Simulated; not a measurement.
Geometry relaxation of Al₈O₁₁ (part 1 of 2)

System: Al₈O₁₁ (P1, 19 atoms in the cell).
Method: DFT PBE, scalar-relativistic, plane waves, PAW, no spin polarisation.

The structure was built on a prototype by a generator; it need not be a known phase. It belongs to a series of runs on one base structure; here: 1 of 12 O atoms taken out at random. Figures and captions count atoms from 1; the log counts them from 0 in places.

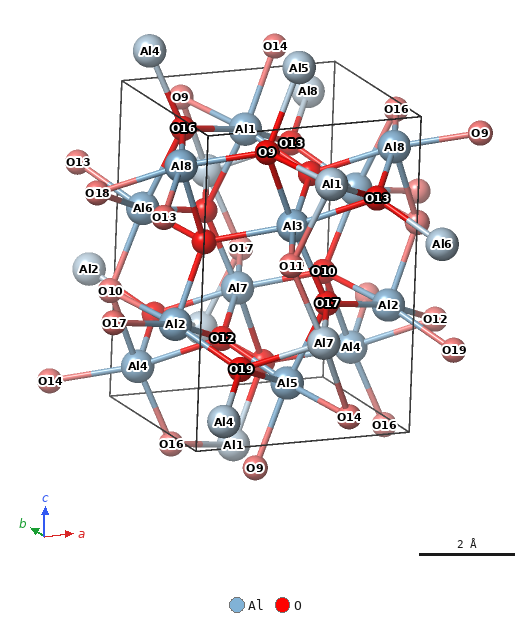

The input geometry (ball-and-stick view of the cell of the calculation, seen slightly off an axis; neighbours outside the cell are drawn fainter; atoms are numbered from 1 in the order of the input). An atom can appear more than once, as a periodic image. Near neighbours in the periodic cell (some may lie outside the picture): Al has 6 O at 1.85 to 2.03 Å; Al has 5 O at 1.85 to 2.06 Å; O has 4 Al at 1.85 to 2.06 Å.

Input
```yaml
crystal:
  lattice:
    - [-2.4043549646, -4.1644649582, 0.0]
    - [2.4043549646, -1.388154986, -4.3744982111]
    - [4.8087099293, -2.7763099721, 4.3744982111]
  atoms:
    - { symbol: Al, position: [0.5047129802, 0.7944115072, 0.8517757332] }
    - { symbol: Al, position: [0.0002057643, 0.2900264017, 0.3522814584] }
    - { symbol: Al, position: [0.5005546994, 0.2020121932, 0.6489035848] }
    - { symbol: Al, position: [0.0018655616, 0.702852029, 0.1464515093] }
    - { symbol: Al, position: [0.5026096272, 0.2063488856, 0.1500564751] }
    - { symbol: Al, position: [0.0010643969, 0.7100645294, 0.645958235] }
    - { symbol: Al, position: [0.4967608246, 0.7951310965, 0.3488417271] }
    - { symbol: Al, position: [0.0031076643, 0.2986493188, 0.8526525874] }
    - { symbol: O, position: [0.3443464604, 0.1511528304, 0.900479083] }
    - { symbol: O, position: [0.8416229421, 0.6593269868, 0.4039846745] }
    - { symbol: O, position: [0.3495602368, 0.8440021127, 0.5947441033] }
    - { symbol: O, position: [0.3087769401, 0.4982629226, 0.2520895909] }
    - { symbol: O, position: [0.809063714, 0.0058273807, 0.7523522323] }
    - { symbol: O, position: [0.6523663691, 0.8522838197, 0.0957313249] }
    - { symbol: O, position: [0.1459842195, 0.3494319991, 0.5944484193] }
    - { symbol: O, position: [0.151752273, 0.6517470706, 0.9002425766] }
    - { symbol: O, position: [0.6516628132, 0.1506737215, 0.4028163653] }
    - { symbol: O, position: [0.6949602864, 0.4967100945, 0.7512591887] }
    - { symbol: O, position: [0.1929837635, 0.9967958049, 0.2485717998] }
  symmetry: { detect: false }
basis:
  ecutwfc: 420
kpoints:
  mp_grid: { grid: [3, 3, 2], shift: [0.0, 0.0, 0.5] }
hamiltonian:
  xc: pbe
scf:
  occupations: { method: gaussian, width: 0.1 }
  lower_state_search: "off"
output:
  forces: true
  stress: true
  eigenvalues: true
relax:
  adjacent_minimum: "off"
  f_tol: 0.04
  max_steps: 50
  cell: { stress_tol: 0.3 }
```

Machine: 4 threads of AMD EPYC (Zen 5), 32 GiB of memory available, shared host.

Launched with:
```bash
dft run input.yaml --threads 4 --pin off --max-ram 9216MiB --backend cpu --events-out ev --progress --plain --runs-dir out
```

Output
```
Engine: dft, x86_64-unknown-linux-gnu
Pseudopotentials: kind: paw
Pseudopotential: Al, paw, valence charge 3, recommended cutoff 420 eV (normal), Al.paw
Pseudopotential: O, paw, valence charge 6, recommended cutoff 420 eV (normal), O.paw
Functional definition: PBE
  parameter kappa = 0.804
  parameter beta = 0.06672455060314922
  exchange = pbe_x(kappa = kappa, mu = beta*pi^2/3)
  correlation = pbe_c(beta = beta)
Crystal: 19 atoms, lattice volume = 175.205 Å³
Basis set: ecut = 420 eV, 3415 PW (Γ), exchange–correlation on 72×72×96 points (8 copies of the dense FFT grid, shifted against one another)
Bands: 64, of which v1, the nominal top of the filled ones, is band 45 counted from 1 (44 counted from 0)
Symmetry: 1 space group operations
k-points: 9 of 18 (time reversal used)
Non-local potential: Al, projectors of the file, l = 0: 2, l = 1: 2, l = 2: 1
Non-local potential: O, projectors of the file, l = 0: 2, l = 1: 2, l = 2: 1
PAW form: soft (Blöchl's): semilocal exchange-correlation on the pseudo side does not see the compensation charge
PAW one-centre angular grid: Al, 110 points (default); XC on 64 Gauss nodes
PAW one-centre angular grid: O, 110 points (default); XC on 64 Gauss nodes
Initial density: superposition of atomic densities (neutral atoms: chi_scale 0, normalization atom), corrected by the library's trained network
Initial wavefunctions: pseudopotential atomic-orbital guess
Functional: x = pbe(κ = 0.804, μ = 0.2195149727645171), c = pbe(β = 0.06672455060314922)
SCF iter   1: F=—  HF=-10567.360838 eV  |F-HF|=—  |Δ(HF+E_count)|=         —  Δρ=3.68e-3  dr2=3.52e-2  ethr=1.77e-3  ⟨swp⟩=7.0  Hψ=2748  notcnv=0  defer=41
preconditioner: auto → Resta (q_TF=auto, 2.442 Å⁻¹)  ε∞=3.6  [insulator: Δε(μ)=3.418 eV  Ē_g=16.574 eV  σ=0.100 eV  W_gap=1.00  n_scr=42 (ndim 8)  ℏωp=26.6 eV  f_vac=0.000  D(μ)=0.00/eV (n_scr^D=0)  ε∞_Penn≈3.6]
SCF iter   2: F=—  HF=-10567.356171 eV  |F-HF|=—  |Δ(HF+E_count)|=   4.67e-3  Δρ=1.89e-3  dr2=8.70e-3  ethr=3.91e-5  ⟨swp⟩=3.0  Hψ=1071  notcnv=0  defer=53
SCF iter   3: F=—  HF=-10567.355030 eV  |F-HF|=—  |Δ(HF+E_count)|=   1.14e-3  Δρ=8.59e-4  dr2=1.83e-3  ethr=9.67e-6  ⟨swp⟩=2.0  Hψ=672  notcnv=0  defer=53
SCF iter   4: F=—  HF=-10567.354651 eV  |F-HF|=—  |Δ(HF+E_count)|=   3.80e-4  Δρ=2.03e-4  dr2=6.81e-5  ethr=2.03e-6  ⟨swp⟩=2.2  Hψ=689  notcnv=0  defer=53
SCF iter   5: F=—  HF=-10567.354494 eV  |F-HF|=—  |Δ(HF+E_count)|=   1.57e-4  Δρ=9.84e-5  dr2=1.24e-5  ethr=7.56e-8  ⟨swp⟩=2.0  Hψ=750  notcnv=0  defer=53
SCF iter   6: F=—  HF=-10567.354491 eV  |F-HF|=—  |Δ(HF+E_count)|=   2.80e-6  Δρ=2.24e-5  dr2=7.36e-7  ethr=1.38e-8  ⟨swp⟩=2.0  Hψ=804  notcnv=0  defer=53
SCF iter   7: F=-10567.354491 eV  HF=-10567.354491 eV  |F-HF|=3.46e-10  |Δ(HF+E_count)|=   1.13e-7  Δρ=8.28e-6  dr2=9.87e-8  ethr=1.11e-10  ⟨swp⟩=15.7  Hψ=3333  notcnv=0
SCF 1 converged in 7 iterations: F = -10567.354491 eV  dr2 = 9.87e-8
  greatest PAW one-centre occupation: 0.860 electrons in one spin orbital (limit 2), on the O atom at site 11 (counted from 0), in its partial waves of l = 0
relax step   1: F+E_penalty+E_count = -10567.35449100 eV  Δ(F+E_penalty+E_count) = +0.000e0 eV  max|allowed force component| = 6.851e-1 eV/Å  Δτ_max = 0.0000 Å  P = -0.169 GPa  Ω = 175.205 Å³  (7 SCF iters, dr2 threshold 1.00e-7 eV, accepted)
Crystal: 19 atoms, lattice volume = 174.588 Å³
Basis set: ecut = 420 eV, 3409 PW (Γ), exchange–correlation on 72×72×96 points (8 copies of the dense FFT grid, shifted against one another)
Initial density: handed on by an earlier stage of this run
Initial wavefunctions: those handed on with the density
iter 1 solved again at ethr=1.34e-5 eV; its pass at ethr=3.10e-3 eV (dr2=1.20e-2 eV) is discarded
SCF iter   1: F=—  HF=-10567.457540 eV  |F-HF|=—  |Δ(HF+E_count)|=         —  Δρ=2.76e-3  dr2=1.22e-2  ethr=1.34e-5  ⟨swp⟩=3.9  Hψ=2280  notcnv=0
preconditioner: auto → Resta (q_TF=auto, 2.443 Å⁻¹)  ε∞=3.6  [insulator: Δε(μ)=3.620 eV  Ē_g=16.581 eV  σ=0.100 eV  W_gap=1.00  n_scr=42 (ndim 8)  ℏωp=26.7 eV  f_vac=0.000  D(μ)=0.00/eV (n_scr^D=0)  ε∞_Penn≈3.6]
SCF iter   2: F=—  HF=-10567.454783 eV  |F-HF|=—  |Δ(HF+E_count)|=   2.76e-3  Δρ=1.44e-3  dr2=3.33e-3  ethr=1.34e-5  ⟨swp⟩=2.0  Hψ=879  notcnv=0
SCF iter   3: F=—  HF=-10567.454067 eV  |F-HF|=—  |Δ(HF+E_count)|=   7.16e-4  Δρ=4.96e-4  dr2=3.29e-4  ethr=3.69e-6  ⟨swp⟩=2.0  Hψ=868  notcnv=0
SCF iter   4: F=—  HF=-10567.453820 eV  |F-HF|=—  |Δ(HF+E_count)|=   2.47e-4  Δρ=1.23e-4  dr2=2.15e-5  ethr=3.65e-7  ⟨swp⟩=2.1  Hψ=907  notcnv=0
SCF iter   5: F=-10567.453819 eV  HF=-10567.453820 eV  |F-HF|=7.86e-7  |Δ(HF+E_count)|=   1.76e-7  Δρ=3.55e-5  dr2=1.76e-6  ethr=2.11e-9  ⟨swp⟩=11.9  Hψ=3521  notcnv=0
SCF 2 converged in 5 iterations: F = -10567.453819 eV  dr2 = 1.76e-6
relax step   2: F+E_penalty+E_count = -10567.45381949 eV  Δ(F+E_penalty+E_count) = -9.933e-2 eV  max|allowed force component| = 4.641e-1 eV/Å  Δτ_max = 0.0407 Å  P = +0.033 GPa  Ω = 174.588 Å³  energy of the carried Pulay correction = +3.051e-3 eV  (5 SCF iters, dr2 threshold 1.90e-6 eV, accepted)
Crystal: 19 atoms, lattice volume = 173.877 Å³
Basis set: ecut = 420 eV, 3383 PW (Γ), exchange–correlation on 72×72×96 points (8 copies of the dense FFT grid, shifted against one another)
iter 1 solved again at ethr=5.88e-5 eV; its pass at ethr=3.10e-3 eV (dr2=5.30e-2 eV) is discarded
SCF iter   1: F=—  HF=-10567.560382 eV  |F-HF|=—  |Δ(HF+E_count)|=         —  Δρ=5.56e-3  dr2=5.32e-2  ethr=5.88e-5  ⟨swp⟩=4.7  Hψ=2585  notcnv=0
preconditioner: auto → Resta (q_TF=auto, 2.445 Å⁻¹)  ε∞=3.6  [insulator: Δε(μ)=3.871 eV  Ē_g=16.552 eV  σ=0.100 eV  W_gap=1.00  n_scr=40 (ndim 8)  ℏωp=26.7 eV  f_vac=0.000  D(μ)=0.00/eV (n_scr^D=0)  ε∞_Penn≈3.6]
SCF iter   2: F=—  HF=-10567.548699 eV  |F-HF|=—  |Δ(HF+E_count)|=   1.17e-2  Δρ=2.99e-3  dr2=1.46e-2  ethr=5.88e-5  ⟨swp⟩=1.0  Hψ=586  notcnv=0
SCF iter   3: F=—  HF=-10567.545832 eV  |F-HF|=—  |Δ(HF+E_count)|=   2.87e-3  Δρ=1.25e-3  dr2=2.08e-3  ethr=1.63e-5  ⟨swp⟩=2.0  Hψ=825  notcnv=0
SCF iter   4: F=—  HF=-10567.545358 eV  |F-HF|=—  |Δ(HF+E_count)|=   4.74e-4  Δρ=2.46e-4  dr2=7.37e-5  ethr=2.31e-6  ⟨swp⟩=2.1  Hψ=830  notcnv=0
SCF iter   5: F=—  HF=-10567.545212 eV  |F-HF|=—  |Δ(HF+E_count)|=   1.46e-4  Δρ=5.60e-5  dr2=4.54e-6  ethr=8.19e-8  ⟨swp⟩=2.0  Hψ=879  notcnv=0
SCF iter   6: F=-10567.545212 eV  HF=-10567.545212 eV  |F-HF|=6.62e-7  |Δ(HF+E_count)|=   2.21e-7  Δρ=2.90e-5  dr2=1.14e-6  ethr=2.11e-9  ⟨swp⟩=13.3  Hψ=3282  notcnv=0
SCF 3 converged in 6 iterations: F = -10567.545212 eV  dr2 = 1.14e-6
  greatest PAW one-centre occupation: 0.860 electrons in one spin orbital (limit 2), on the O atom at site 13 (counted from 0), in its partial waves of l = 0
relax step   3: F+E_penalty+E_count = -10567.54521156 eV  Δ(F+E_penalty+E_count) = -9.139e-2 eV  max|allowed force component| = 2.494e-1 eV/Å  Δτ_max = 0.1080 Å  P = -0.034 GPa  Ω = 173.877 Å³  energy of the carried Pulay correction = +6.585e-3 eV  (6 SCF iters, dr2 threshold 1.90e-6 eV, accepted)
Crystal: 19 atoms, lattice volume = 173.595 Å³
Basis set: ecut = 420 eV, 3377 PW (Γ), exchange–correlation on 72×72×96 points (8 copies of the dense FFT grid, shifted against one another)
iter 1 solved again at ethr=7.16e-6 eV; its pass at ethr=3.10e-3 eV (dr2=6.44e-3 eV) is discarded
SCF iter   1: F=—  HF=-10567.553360 eV  |F-HF|=—  |Δ(HF+E_count)|=         —  Δρ=1.95e-3  dr2=6.57e-3  ethr=7.16e-6  ⟨swp⟩=3.0  Hψ=2300  notcnv=0
preconditioner: auto → Resta (q_TF=auto, 2.445 Å⁻¹)  ε∞=3.6  [insulator: Δε(μ)=3.804 eV  Ē_g=16.590 eV  σ=0.100 eV  W_gap=1.00  n_scr=40 (ndim 8)  ℏωp=26.7 eV  f_vac=0.000  D(μ)=0.00/eV (n_scr^D=0)  ε∞_Penn≈3.6]
SCF iter   2: F=—  HF=-10567.551872 eV  |F-HF|=—  |Δ(HF+E_count)|=   1.49e-3  Δρ=9.96e-4  dr2=1.77e-3  ethr=7.16e-6  ⟨swp⟩=2.0  Hψ=881  notcnv=0
SCF iter   3: F=—  HF=-10567.551323 eV  |F-HF|=—  |Δ(HF+E_count)|=   5.49e-4  Δρ=3.95e-4  dr2=2.06e-4  ethr=1.96e-6  ⟨swp⟩=2.0  Hψ=811  notcnv=0
SCF iter   4: F=—  HF=-10567.551281 eV  |F-HF|=—  |Δ(HF+E_count)|=   4.21e-5  Δρ=9.64e-5  dr2=1.26e-5  ethr=2.29e-7  ⟨swp⟩=2.1  Hψ=878  notcnv=0
SCF iter   5: F=—  HF=-10567.551282 eV  |F-HF|=—  |Δ(HF+E_count)|=   1.12e-6  Δρ=4.11e-5  dr2=2.11e-6  ethr=2.11e-9  ⟨swp⟩=13.0  Hψ=3281  notcnv=0
SCF iter   6: F=-10567.551281 eV  HF=-10567.551281 eV  |F-HF|=4.79e-8  |Δ(HF+E_count)|=   3.05e-7  Δρ=9.88e-6  dr2=1.31e-7  ethr=2.11e-9  ⟨swp⟩=5.1  Hψ=2068  notcnv=0
SCF 4 converged in 6 iterations: F = -10567.551281 eV  dr2 = 1.31e-7
relax step   4: F+E_penalty+E_count = -10567.55128140 eV  Δ(F+E_penalty+E_count) = -6.070e-3 eV  max|allowed force component| = 1.359e-1 eV/Å  Δτ_max = 0.0230 Å  P = +0.615 GPa  Ω = 173.595 Å³  energy of the carried Pulay correction = +7.986e-3 eV  (6 SCF iters, dr2 threshold 1.90e-6 eV, accepted)
Crystal: 19 atoms, lattice volume = 174.260 Å³
Basis set: ecut = 420 eV, 3391 PW (Γ), exchange–correlation on 72×72×96 points (8 copies of the dense FFT grid, shifted against one another)
iter 1 solved again at ethr=2.41e-6 eV; its pass at ethr=3.10e-3 eV (dr2=2.17e-3 eV) is discarded
SCF iter   1: F=—  HF=-10567.552135 eV  |F-HF|=—  |Δ(HF+E_count)|=         —  Δρ=1.11e-3  dr2=2.21e-3  ethr=2.41e-6  ⟨swp⟩=3.0  Hψ=2106  notcnv=0
preconditioner: auto → Resta (q_TF=auto, 2.444 Å⁻¹)  ε∞=3.6  [insulator: Δε(μ)=3.775 eV  Ē_g=16.543 eV  σ=0.100 eV  W_gap=1.00  n_scr=40 (ndim 8)  ℏωp=26.7 eV  f_vac=0.000  D(μ)=0.00/eV (n_scr^D=0)  ε∞_Penn≈3.6]
SCF iter   2: F=—  HF=-10567.551546 eV  |F-HF|=—  |Δ(HF+E_count)|=   5.89e-4  Δρ=4.55e-4  dr2=4.17e-4  ethr=2.41e-6  ⟨swp⟩=2.4  Hψ=931  notcnv=0
SCF iter   3: F=—  HF=-10567.551270 eV  |F-HF|=—  |Δ(HF+E_count)|=   2.76e-4  Δρ=1.78e-4  dr2=5.97e-5  ethr=4.63e-7  ⟨swp⟩=2.8  Hψ=849  notcnv=0
SCF iter   4: F=—  HF=-10567.551261 eV  |F-HF|=—  |Δ(HF+E_count)|=   8.72e-6  Δρ=4.53e-5  dr2=2.99e-6  ethr=6.63e-8  ⟨swp⟩=2.6  Hψ=887  notcnv=0
SCF iter   5: F=-10567.551261 eV  HF=-10567.551262 eV  |F-HF|=5.93e-7  |Δ(HF+E_count)|=   8.59e-7  Δρ=2.51e-5  dr2=8.08e-7  ethr=1.40e-9  ⟨swp⟩=13.2  Hψ=3289  notcnv=0
SCF 5 converged in 5 iterations: F = -10567.551261 eV  dr2 = 8.08e-7
relax step   5: F+E_penalty+E_count = -10567.55126110 eV  Δ(F+E_penalty+E_count) = +2.031e-5 eV  max|allowed force component| = 1.559e-2 eV/Å  Δτ_max = 0.0106 Å  P = -0.283 GPa  Ω = 174.260 Å³  energy of the carried Pulay correction = +4.681e-3 eV  (5 SCF iters, dr2 threshold 1.26e-6 eV, accepted)
Crystal: 19 atoms, lattice volume = 174.014 Å³
iter 1 solved again at ethr=1.51e-7 eV; its pass at ethr=3.10e-3 eV (dr2=1.36e-4 eV) is discarded
SCF iter   1: F=—  HF=-10567.552999 eV  |F-HF|=—  |Δ(HF+E_count)|=         —  Δρ=3.03e-4  dr2=1.38e-4  ethr=1.51e-7  ⟨swp⟩=2.0  Hψ=1863  notcnv=0
preconditioner: auto → Resta (q_TF=auto, 2.444 Å⁻¹)  ε∞=3.6  [insulator: Δε(μ)=3.801 eV  Ē_g=16.560 eV  σ=0.100 eV  W_gap=1.00  n_scr=40 (ndim 8)  ℏωp=26.7 eV  f_vac=0.000  D(μ)=0.00/eV (n_scr^D=0)  ε∞_Penn≈3.6]
SCF iter   2: F=—  HF=-10567.552799 eV  |F-HF|=—  |Δ(HF+E_count)|=   2.00e-4  Δρ=1.07e-4  dr2=1.53e-5  ethr=1.51e-7  ⟨swp⟩=2.0  Hψ=873  notcnv=0
SCF iter   3: F=—  HF=-10567.552797 eV  |F-HF|=—  |Δ(HF+E_count)|=   2.19e-6  Δρ=4.86e-5  dr2=3.62e-6  ethr=1.70e-8  ⟨swp⟩=1.0  Hψ=576  notcnv=0
SCF iter   4: F=-10567.552797 eV  HF=-10567.552797 eV  |F-HF|=3.05e-8  |Δ(HF+E_count)|=   1.95e-8  Δρ=8.35e-6  dr2=1.02e-7  ethr=4.46e-10  ⟨swp⟩=8.8  Hψ=3077  notcnv=0
SCF 6 converged in 4 iterations: F = -10567.552797 eV  dr2 = 1.02e-7
relax step   6: F+E_penalty+E_count = -10567.55279686 eV  Δ(F+E_penalty+E_count) = -1.536e-3 eV  max|allowed force component| = 4.233e-3 eV/Å  Δτ_max = 0.0027 Å  P = +0.003 GPa  Ω = 174.014 Å³  energy of the carried Pulay correction = +5.903e-3 eV  (4 SCF iters, dr2 threshold 4.01e-7 eV, accepted)
Basis set: ecut = 420 eV, 3383 PW (Γ), exchange–correlation on 64×72×96 points (8 copies of the dense FFT grid, shifted against one another)
Initial wavefunctions: pseudopotential atomic-orbital guess (no wavefunctions were taken with the density)
iter 1 solved again at ethr=1.04e-7 eV; its pass at ethr=3.10e-3 eV (dr2=9.33e-5 eV) is discarded
SCF iter   1: F=—  HF=-10567.547938 eV  |F-HF|=—  |Δ(HF+E_count)|=         —  Δρ=9.13e-5  dr2=1.85e-6  ethr=1.04e-7  ⟨swp⟩=3.9  Hψ=4501  notcnv=0
preconditioner: auto → Resta (q_TF=auto, 2.444 Å⁻¹)  ε∞=3.6  [insulator: Δε(μ)=3.800 eV  Ē_g=16.559 eV  σ=0.100 eV  W_gap=1.00  n_scr=40 (ndim 8)  ℏωp=26.7 eV  f_vac=0.000  D(μ)=0.00/eV (n_scr^D=0)  ε∞_Penn≈3.6]
SCF iter   2: F=—  HF=-10567.547680 eV  |F-HF|=—  |Δ(HF+E_count)|=   2.59e-4  Δρ=4.52e-5  dr2=4.79e-7  ethr=2.06e-9  ⟨swp⟩=2.0  Hψ=981  notcnv=0
SCF iter   3: F=—  HF=-10567.547683 eV  |F-HF|=—  |Δ(HF+E_count)|=   3.08e-6  Δρ=1.05e-5  dr2=4.61e-8  ethr=5.33e-10  ⟨swp⟩=2.0  Hψ=871  notcnv=0
SCF iter   4: F=-10567.547683 eV  HF=-10567.547683 eV  |F-HF|=1.61e-9  |Δ(HF+E_count)|=   1.08e-7  Δρ=1.21e-6  dr2=2.14e-9  ethr=7.60e-12  ⟨swp⟩=8.2  Hψ=2695  notcnv=0
SCF 7 converged in 4 iterations: F = -10567.547683 eV  dr2 = 2.14e-9
relax step   7: F+E_penalty+E_count = -10567.54768277 eV  Δ(F+E_penalty+E_count) = +5.114e-3 eV  max|allowed force component| = 4.389e-3 eV/Å  Δτ_max = 0.0000 Å  P = -0.053 GPa  Ω = 174.014 Å³  stress off target by 1.24e-1 GPa  SCF on the basis re-selected at this cell (its energy is not comparable with the rows above)  (4 SCF iters)
```

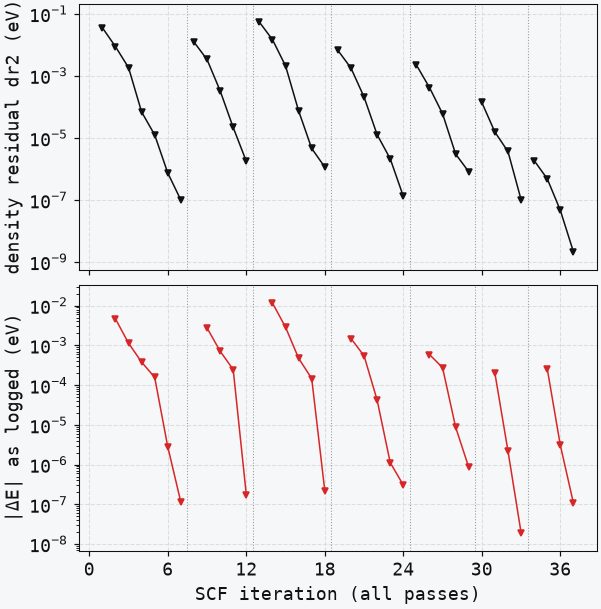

Convergence of the self-consistent field: density residual dr2 and size of the energy change against the SCF iteration. The dotted lines part the SCF passes of the relaxation: geometry steps, rejected trials and re-solves on a re-selected basis. The 7 passes take 4 to 7 iterations each, 37 in all.

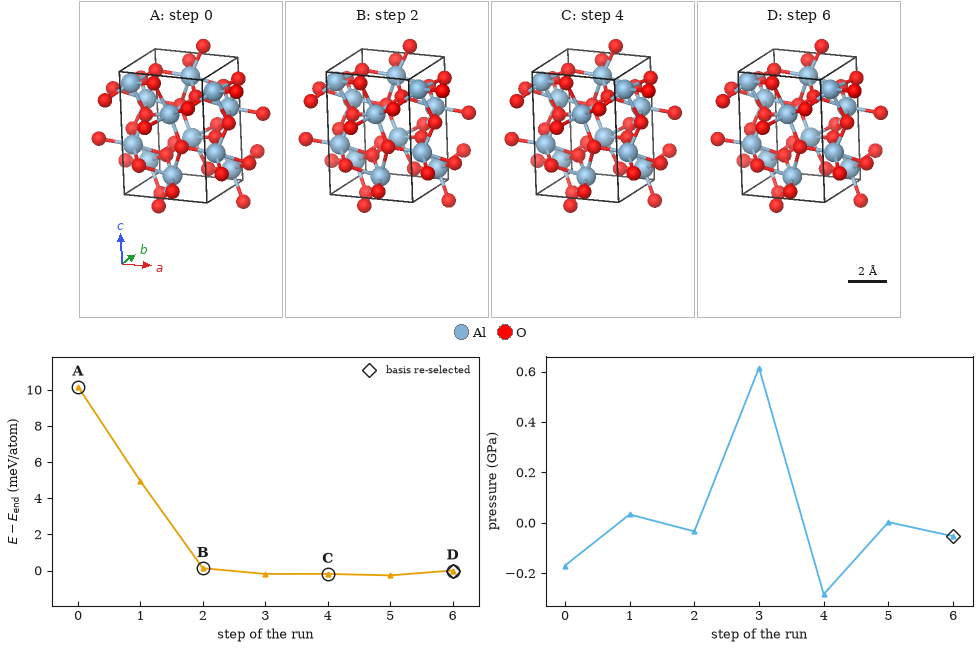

Frames of the relaxation (ball-and-stick view of the cell of the calculation, with bonded neighbours outside it, seen slightly off an axis) above the curves, on which the letters mark them (the first geometry is step 0 here and step 1 in the log).

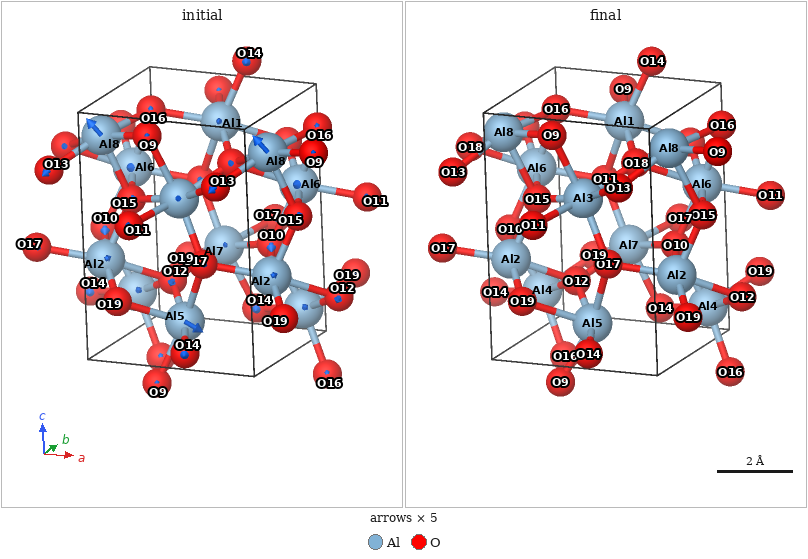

Before (left) and after (right) the relaxation, at one scale (ball-and-stick view of the cell of the calculation, with bonded neighbours outside it, seen slightly off an axis). The blue arrows give the displacements (without the part carried along by the change of the cell), magnified 5 times. Al8 moves most relative to the cell: 0.13 Å. Largest moves by element: Al 0.13 Å, O 0.06 Å. The volume changes by −0.7 %, with a 4.809 → 4.786 Å (−0.5 %), b stays at 5.181 Å, c 7.069 → 7.053 Å (−0.2 %), α 95.8° → 95.6°, β 90.0° → 89.4°. Distances before and after: Al8–O15 1.993 → 2.095 Å, Al5–O19 2.009 → 2.087 Å, Al2–O10 2.058 → 1.987 Å, Al3–O15 1.923 → 1.859 Å. Among the angles that change: O9–Al8–O18 165.2° → 158.6°, O12–Al5–O14 164.4° → 158.3°, Al1–O13–Al8 133.5° → 128.3°. The space group stays P1 (No. 1). The energy falls by 10.4 meV per atom in 5 geometry steps. The largest force component goes from 0.69 to 0.0044 eV/Å. The pressure goes from −0.17 to −0.05 GPa. A last SCF at the same geometry on a re-selected plane-wave basis shifts the energy by +0.3 meV per atom. (Atoms are counted from 1 in the order of the input.)

Run time: the PBE cell relaxation behind this (19 atoms in its input) took 8 s of wall time on 4 threads of AMD EPYC 9R45 (Zen 5). The machine was shared, so the time is rough. The program was a development build.
